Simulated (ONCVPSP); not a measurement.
# Pseudopotential generation for oxygen: ONCV, PBE

Task: generate the file, and judge it by its errors in other configurations, its logarithmic derivatives, its ghosts and its cutoff.

Program: ONCVPSP 4.0.1.1 (patched build). Reference atom: PBE, scalar-relativistic, spherical and spin-unpolarised. All values are calculated.

## 1. The atom and the settings

The settings as typed:

| Property | Result |
| --- | --- |
| element | oxygen (O, Z = 8) |
| type | optimised norm-conserving Vanderbilt (ONCV) |
| frozen core | [He] |
| valence charge | 6 |
| reference configuration | 2s2 2p4 |
| partial waves | 2s: rc 0.90 bohr, ncon 4, nbas 8, qcut 7.4 1/bohr, 3 projectors, debl 1.9 Ha; 2p: rc 2.00 bohr, ncon 5, nbas 8, qcut 6.5 1/bohr, 3 projectors, debl 3.4 Ha |
| local potential | polynomial inside 0.70 bohr (lpopt 5, dvloc0 0 Ha) |
| core correction | Teter function, fcfact 5, rcfact 1.2 |

An earlier all-electron run gives the scale for the radii.

All-electron outer shells of the reference configuration (PBE, scalar-relativistic, ld1.x):

| shell | level (eV) | outermost node (bohr) | outermost maximum (bohr) |
| --- | --- | --- | --- |
| 1s | -514.70 | – | 0.13 |
| 2s | -23.96 | 0.28 | 0.87 |
| 2p | -9.03 | – | 0.82 |

## 2. Generating the potential

O.dat

```
# ATOM AND REFERENCE CONFIGURATION
# atsym  z   nc   nv     iexc    psfile
  O 8.00    1    2        4      upf
#
#   n    l    f
    1    0    2.00
    2    0    2.00
    2    1    4.00
#
# PSEUDOPOTENTIAL AND OPTIMIZATION
# lmax
    1
#
#   l,   rc,      ep,       ncon, nbas, qcut
    0    0.90    0.00    4    8    7.40
    1    2.00    0.00    5    8    6.50
#
# LOCAL POTENTIAL
# lloc, lpopt,  rc(5),   dvloc0
    4    5    0.70    0.00
#
# VANDERBILT-KLEINMAN-BYLANDER PROJECTORs
# l, nproj, debl
    0    3    1.90
    1    3    3.40
#
# MODEL CORE CHARGE
# icmod, fcfact, rcfact
    3    5.00    1.20
#
# LOG DERIVATIVE ANALYSIS
# epsh1, epsh2, depsh
   -2.00    5.00    0.02
#
# OUTPUT GRID
# rlmax, drl
    6.00    0.01
#
# TEST CONFIGURATIONS
# ncnf
    4
# nvcnf
#   n    l    f
    2
    2    0    2.00
    2    1    3.00
#
    2
    2    0    2.00
    2    1    2.00
#
    2
    2    0    2.00
    2    1    1.00
#
    2
    2    0    0.00
    2    1    6.00
#
```

Run with:

```sh
oncvpsp.x < O.dat > O.out
```

The output, O.out (without the consistency checks and plot data):

```text
ONCVPSP  (Optimized Norm-Conservinng Vanderbilt PSeudopotential)
scalar-relativistic version 4.0.1.1, modified

#   n    l    f        energy (Ha)
    1    0    2.00    -1.8914769E+01
    2    0    2.00    -8.8057190E-01
    2    1    4.00    -3.3186936E-01

Reference configufation results
  iterations    20
  all-electron total energy (Ha)   -7.50018258D+01

Begin loop to  construct optimized pseudo wave functions
and semi-local pseudopoentials for all angular momenta

   Wellstate for l =  0  n =  3
     eigenvalue =   1.0194
     asymptotic potential =   1.5194
     half-point radius =  2.4628

   Wellstate for l =  0  n =  4
     eigenvalue =   2.9194
     asymptotic potential =   3.4194
     half-point radius =  2.6851

Calculating optimized projector #   1

 for l=   0

    Fraction of norm inside rc  0.366182
    Optimizing pswf for qcut=   7.40 a_B^-1,  ecut=  27.35 Ha
    Residual kinetic energy error=  3.47D-03 Ha

    Energy error per electron        Cutoff
         Ha          eV             Ha
         0.01000     0.27211       21.48
         0.00100     0.02721       62.34
         0.00010     0.00272      201.04
         0.00001     0.00027      234.84

Calculating optimized projector #   2

 for l=   0

    Fraction of norm inside rc  0.100163
    Optimizing pswf for qcut=   7.40 a_B^-1,  ecut=  27.35 Ha
    Residual kinetic energy error=  1.80D-03 Ha

    Energy error per electron        Cutoff
         Ha          eV             Ha
         0.01000     0.27211       18.50
         0.00100     0.02721       30.48
         0.00010     0.00272      107.70
         0.00001     0.00027      278.14

Calculating optimized projector #   3

 for l=   0

    Fraction of norm inside rc  0.061904
    Optimizing pswf for qcut=   7.40 a_B^-1,  ecut=  27.35 Ha
    Residual kinetic energy error=  2.41D-03 Ha

    Energy error per electron        Cutoff
         Ha          eV             Ha
         0.01000     0.27211       19.78
         0.00100     0.02721       31.64
         0.00010     0.00272       73.76
         0.00001     0.00027      239.84

   Wellstate for l =  1  n =  5
     eigenvalue =   3.0681
     asymptotic potential =   3.5681
     half-point radius =  3.9166

   Wellstate for l =  1  n =  6
     eigenvalue =   6.4681
     asymptotic potential =   6.9681
     half-point radius =  3.3998

Calculating optimized projector #   1

 for l=   1

    Fraction of norm inside rc  0.860523
    Optimizing pswf for qcut=   6.49 a_B^-1,  ecut=  21.06 Ha
    Residual kinetic energy error=  1.19D-04 Ha

    Energy error per electron        Cutoff
         Ha          eV             Ha
         0.01000     0.27211       14.45
         0.00100     0.02721       17.96
         0.00010     0.00272       22.46
         0.00001     0.00027       46.26

Calculating optimized projector #   2

 for l=   1

    Fraction of norm inside rc  0.177310
    Optimizing pswf for qcut=   6.49 a_B^-1,  ecut=  21.06 Ha
    Residual kinetic energy error=  1.92D-03 Ha

    Energy error per electron        Cutoff
         Ha          eV             Ha
         0.01000     0.27211       17.64
         0.00100     0.02721       23.97
         0.00010     0.00272       57.75
         0.00001     0.00027       66.86

Calculating optimized projector #   3

 for l=   1

    Fraction of norm inside rc  0.145238
    Optimizing pswf for qcut=   6.49 a_B^-1,  ecut=  21.06 Ha
    Residual kinetic energy error=  2.43D-02 Ha

    Energy error per electron        Cutoff
         Ha          eV             Ha
         0.01000     0.27211       23.28
         0.00100     0.02721       44.76
         0.00010     0.00272       74.18
         0.00001     0.00027       83.55

Construct Vanderbilt / Kleinmman-Bylander projectors

B matrix Hermiticity error, ll=   0
   1   2    1.1989E-04
   1   3   -2.2740E-04
   2   3    7.1763E-05

  Orthonormal projector coefficients -3.3259E+02  1.4490E+01  3.3288E+00

B matrix Hermiticity error, ll=   1
   1   2    7.0043E-05
   1   3   -1.0960E-04
   2   3    1.1501E-04

  Orthonormal projector coefficients -3.4068E+01 -2.6707E+00 -1.4790E+00

Model core correction analysis
  based on d2Exc/dn_idn_j

d2excae - all-electron derivatives

   -5.340139D-02   -4.550065D-02
   -4.550282D-02   -4.343596D-02

d2excps - pseudofunction derivatives with no core correction

   -5.264241D-02   -4.667605D-02
   -4.667757D-02   -4.370647D-02

rms 2nd derivative error    9.234204E-04

rmatch, rhocmatch    0.4064    7.6007

Teter function model core charge with specified parameters

d2excps - pseudofunction derivatives with core correction

   -5.133084D-02   -4.687178D-02
   -4.687261D-02   -4.401966D-02

rms 2nd derivative error    1.447774E-03

Pseudoatom total energy  -15.430063

Diagnostic tests using Vanderbilt-Kleinman-Bylander pseudopotentials
  1 or more projectors used as specified by nproj input data

   l    rcore       rmatch      e in        delta e   norm test  slope test

   0   0.9004558   0.9277956  -0.8805719  -0.0000174   1.0000478   1.0001420
   0   0.9004558   0.9277956   1.0194281   0.0000115   1.0001932   1.0001932
   0   0.9004558   0.9277956   2.9194281   0.0000142   1.0002839   1.0002839

   1   2.0072055   2.0681486  -0.3318694   0.0000002   0.9998822   0.9998874
   1   2.0072055   2.0681486   3.0681306   0.0000119   1.0001497   1.0001497
   1   2.0072055   2.0681486   6.4681307   0.0001498   1.0001321   1.0001321

 Testing for bound ghosts
   n   l    E NL Schr. Eq   E Basis Diag.   E Cutoff

       0                     -112.045337    428.06  WARNING - GHOST(-)
   1   0       -0.880589       -0.840096    428.06

       1                       -1.764145     98.13  WARNING - GHOST(-)
   2   1       -0.331869       -0.331549     98.13

 Testing for highly-localized positive-energy ghosts
       l    <radius>/rc     E Basis Diag.   E Cutoff

Test configuration 0

   n   l     f        eae           eps        diff
   1   0  2.0000  -18.91476935
   2   0  2.0000   -0.88057190   -0.88058935   -1.74D-05
   2   1  4.0000   -0.33186936   -0.33186915    2.09D-07

    Total energies and differences
      AE_ref= -7.50018258D+01  AE_tst= -7.50018258D+01  dif=  0.00D+00
      PS_ref= -1.54300632D+01  PS_tst= -1.54300632D+01  dif=  8.70D-14
      PSP excitation error= -8.70D-14

Test configuration 1

   n   l     f        eae           eps        diff
   1   0  2.0000  -19.60819054
   2   0  2.0000   -1.45761465   -1.45611810    1.50D-03
   2   1  3.0000   -0.89851879   -0.88985576    8.66D-03

    Total energies and differences
      AE_ref= -7.50018258D+01  AE_tst= -7.43980121D+01  dif=  6.04D-01
      PS_ref= -1.54300632D+01  PS_tst= -1.48293812D+01  dif=  6.01D-01
      PSP excitation error=  3.13D-03

Test configuration 2

   n   l     f        eae           eps        diff
   1   0  2.0000  -20.49678569
   2   0  2.0000   -2.14418580   -2.13136276    1.28D-02
   2   1  2.0000   -1.58911092   -1.55254178    3.66D-02

    Total energies and differences
      AE_ref= -7.50018258D+01  AE_tst= -7.31637494D+01  dif=  1.84D+00
      PS_ref= -1.54300632D+01  PS_tst= -1.36156623D+01  dif=  1.81D+00
      PSP excitation error=  2.37D-02

Test configuration 3

   n   l     f        eae           eps        diff
   1   0  2.0000  -21.56493167
   2   0  2.0000   -2.92121457   -2.88076290    4.05D-02
   2   1  1.0000   -2.38713604   -2.29350170    9.36D-02

    Total energies and differences
      AE_ref= -7.50018258D+01  AE_tst= -7.11841145D+01  dif=  3.82D+00
      PS_ref= -1.54300632D+01  PS_tst= -1.16982439D+01  dif=  3.73D+00
      PSP excitation error=  8.59D-02

Test configuration 4

   n   l     f        eae           eps        diff
   1   0  2.0000  -18.96613814
   2   1  6.0000   -0.36181493   -0.36814383   -6.33D-03

    Total energies and differences
      AE_ref= -7.50018258D+01  AE_tst= -7.39016784D+01  dif=  1.10D+00
      PS_ref= -1.54300632D+01  PS_tst= -1.43280857D+01  dif=  1.10D+00
      PSP excitation error= -1.83D-03
```

Run time: 4.6 s. Hardware: 1 thread of Neoverse-N1, shared host.

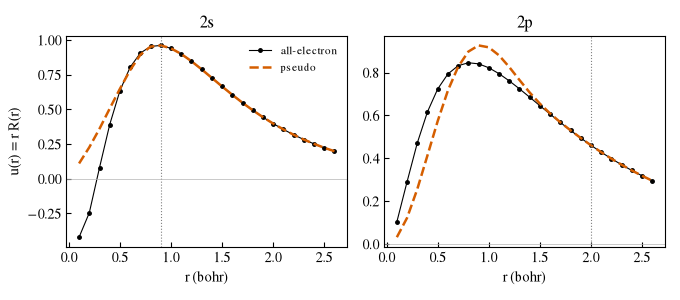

Bound waves of the atom and their pseudo partners (2s, 2p), with the matching radii dotted. The curves join 26 sampled radii.

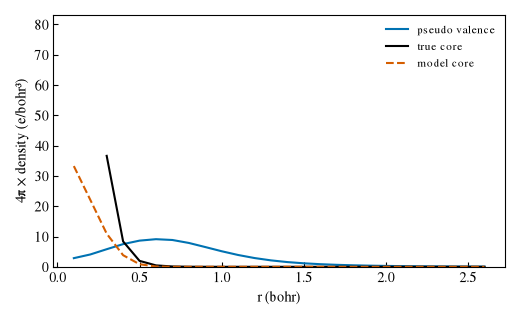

Valence density, true core and model core. The true core is left out near the nucleus, where the program caps it.

## 3. Transferability, from the output's test configurations

The tests as a table, with energies relative to 2s2 2p4.

```tsv
valence configuration	charge	ΔE all-electron (eV)	error AE − PS (meV)
2s2 2p3	+1	16.431	+85
2s2 2p2	+2	50.017	+645
2s2 2p1	+3	103.885	+2337
2s0 2p6	0	29.937	-50
```

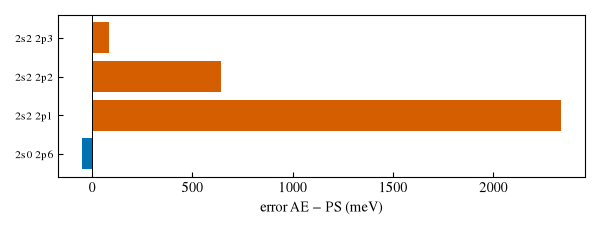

Error of the potential in each test configuration.

## 4. Scattering by logarithmic derivatives

Taken from the files of the generation run. The phase is arctan(r·R′/R) of the radial function R, unwrapped, with energies in Ha. A pole is an energy at which the radial function vanishes at the test radius. The pseudo phase is shifted by a multiple of π to meet the all-electron one at the reference energy. Levels narrower than the energy grid can be missing from the poles. The last column is the largest difference on the grid between −0.5 and +0.5 Ha.

| channel | radius (bohr) | reference (Ha) | poles AE | poles PS | window around the reference with phases within 0.05 rad (Ha) | largest difference near zero (rad) |
| --- | --- | --- | --- | --- | --- | --- |
| s | 0.91 | -0.88 | none | none | the whole range | 0.000 |
| p | 2.03 | -0.33 | -0.08, 3.63 | -1.76, -0.08, 3.63 | above -1.7 | 0.004 |

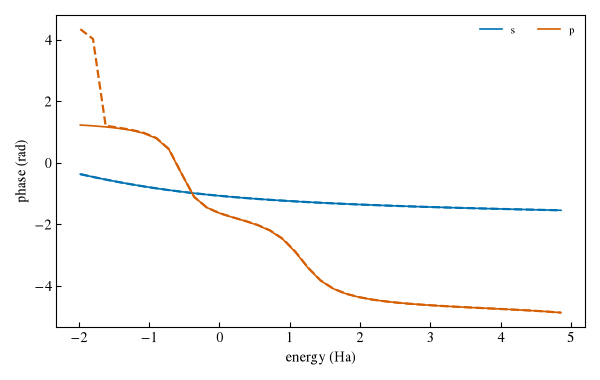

Phases by channel: all-electron solid, pseudo dashed.

## 5. Convergence and ghost test

From the same output: the cutoffs (Ha) at which the residual kinetic energy of the hardest occupied pseudo-wave falls to 1 and 0.1 mHa per electron are 62 Ha and 201 Ha.

The program's own ghost test: GHOST(-) flagged for s at -3048.9 eV, p at -48.0 eV; no localised positive-energy state flagged.

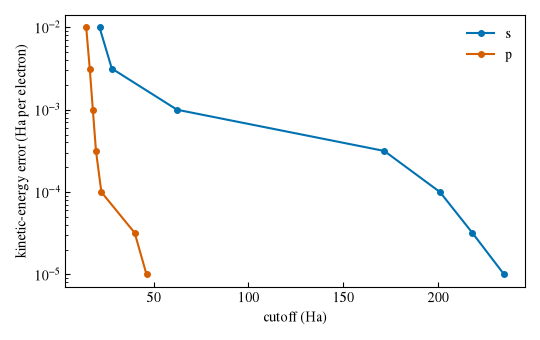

Convergence profile of the first projector's wave in each channel.

## 6. What came out

```
                                                quantity                             value
  cutoffs for 1 and 0.1 mHa per electron, occupied waves                  62 Ha and 201 Ha
                                            bound ghosts  s at -3048.91 eV, p at -48.00 eV
                                          GHOST(+) flags                none at low energy
                            largest test error (AE − PS)            +2337 meV, for 2s2 2p1
largest phase difference near zero energy, channels read                         0.004 rad
 rms error of d²Exc/dn², without and with the model core                 0.92 and 1.45 mHa
```

**Reading.** A bound ghost (s, p) makes it unfit for use: electrons can fall into a state that the atom doesn't have. By total energies transferability is poor: the largest error is 2337 meV on 103.9 eV, for 2s2 2p1. That test lies far up in energy; among those under 40 eV, nearer to bonding, the largest error is 85 meV. By its cutoff, 62 Ha for the looser tolerance, it is hard. The tighter tolerance needs 201 Ha, and converged work needs a cutoff nearer that. At the looser tolerance the 2s wave is the slowest; 2p needs 18 Ha. Near zero energy the phases of the channels with partial waves agree within 0.004 rad. The pseudo curves have a pole with no partner nearby in the atom's: p at -1.76 Ha. These are tests on the free atom; a crystal test is still owed.
